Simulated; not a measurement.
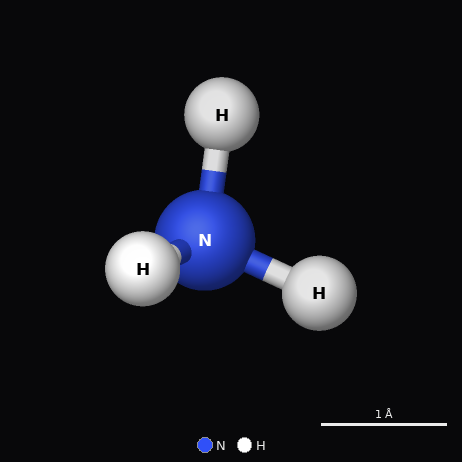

(Drawn from a calculation with the program.)

The picture shows a molecular structure as a ball-and-stick model.

What does the picture show?

It has 4 atoms: 1 nitrogen and 3 hydrogen (NH3). This geometry has C3v symmetry. Coordination: 1 N trigonal pyramidal.

Cost: the PBE0-D4/def2-TZVP relaxation behind this (4 atoms in its input) needed 0.65 s on 4 threads (processor not recorded). The program was a development build.
